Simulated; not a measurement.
# AlClH₄OSi: what the fields show

Input file:

```
crystal:
  periodic: [false, false, false]
  atoms:
    - { symbol: Al, position_ang: [0.0, 0.0, 0.0] }
    - { symbol: O, position_ang: [0.0, 0.0, 1.78] }
    - { symbol: Si, position_ang: [-1.3147, -0.4067, 2.7436] }
    - { symbol: H, position_ang: [-2.239, -1.2403, 1.9804] }
    - { symbol: H, position_ang: [-0.8506, -1.1432, 3.9157] }
    - { symbol: H, position_ang: [-1.9987, 0.8095, 3.1733] }
    - { symbol: Cl, position_ang: [1.9312, 0.0, -1.115] }
    - { symbol: H, position_ang: [-1.351, 0.0, -0.78] }
basis:
  gaussian: { orbitals: "6-31G*" }
hamiltonian:
  xc: pbe0
relax:
  f_tol: 0.02
  max_steps: 40
output:
  orbitals: {}
```

Launched as:

```sh
dft run input.yaml --threads 1 --pin off --max-ram 2048MiB --backend cpu --events-out ev --progress --plain --runs-dir out
```

The fields are those of the run's last geometry, not of the input's.

The calculation used an electronic-structure code, RKS PBE0/6-31G*.

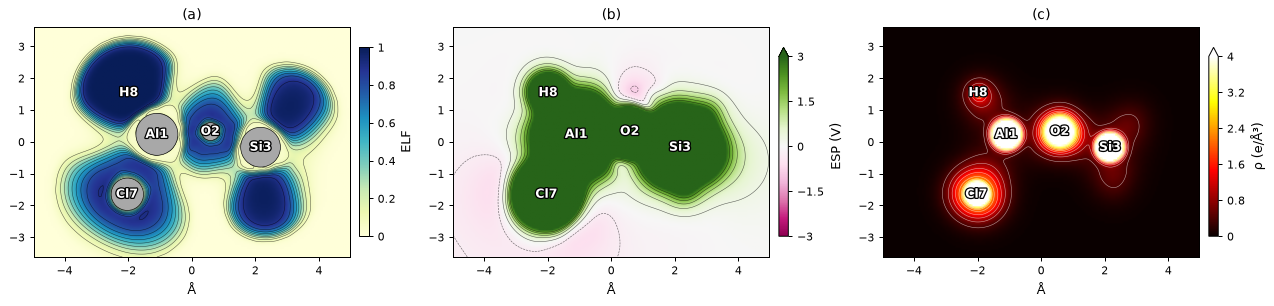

Figure 1. (a) ELF; (b) molecular electrostatic potential; (c) total electron density on the plane of atoms Al1, O2 and Si3. Grey discs cover the atomic cores in the ELF map.

> What do the fields say about this system?

- The section cuts through Al, O, Si, Cl and H sites.
- Si–O (1.65 Å): ρ is about 1.1 e/Å³ halfway; the ELF peaks at about 0.85 between the atoms, as expected for a polar covalent bond.
- Al–O (1.69 Å): the density is about 0.82 e/Å³ at the midpoint; the ELF peaks at about 0.85 in the valence shell of O, 0.6 Å from its nucleus, and is about 0.40 at the midpoint.
- Al–Cl (2.10 Å): ρ at the midpoint is about 0.73 e/Å³; the ELF peaks at about 0.90 in the valence shell of Cl, 0.9 Å from its nucleus, and is about 0.85 at the midpoint.
- Al–H (1.57 Å): ρ is about 0.56 e/Å³ halfway; the ELF climbs to about 1 towards the hydrogen.
- The ELF also peaks beside Cl7 and O2, away from the bonds: lone-pair regions.
- In this plane, outside the dense part of the molecule, the potential is most negative (−0.9 V) near O2.

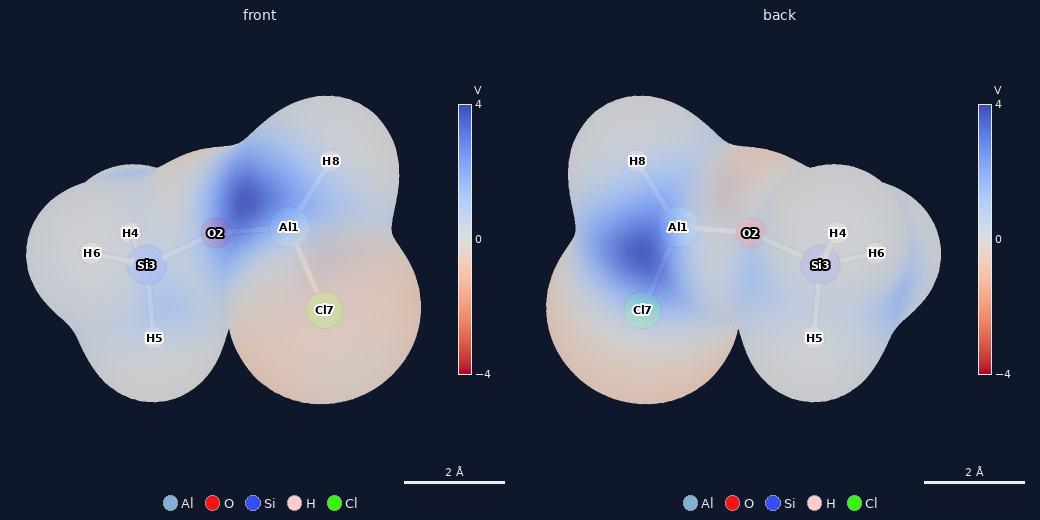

Figure 2. The molecular electrostatic potential painted on the density surface at 0.002 e/bohr³, seen from the front and from behind; the colour scale runs from red (negative) to blue (positive).

> Which sites attract a positive test charge, and which a negative one?

A positive charge is drawn to the negative regions and a negative charge to the positive ones. The most negative region (about −0.6 V) lies over O2 and Cl7, the most positive (about +3.6 V) over Al1.

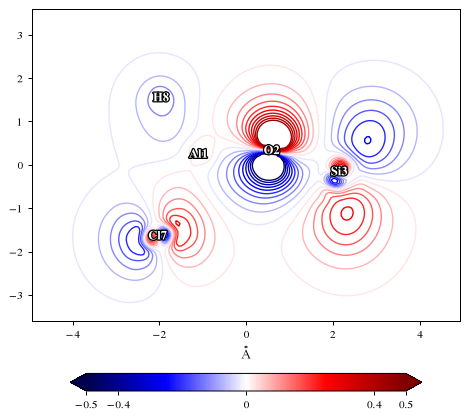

Figure 3. One frontier orbital on the plane of atoms O2, Al1 and H8 (values in Å⁻³ᐟ²; the overall sign is arbitrary).

> Which orbital is it: HOMO or LUMO?

The HOMO, at −8.81 eV. By Hirshfeld shares it lies mainly on O2 (about 35 %), Si3 (about 20 %), H4 (about 15 %), H5 (about 15 %) and Cl7 (about 10 %).

Cost: the PBE0/6-31G* relaxation behind this (8 atoms in its input) took 1.8 min of wall time on one thread of Arm Neoverse V1, with a peak memory of 0.16 GiB. The host was shared, so the time is rough. The program was a development build.
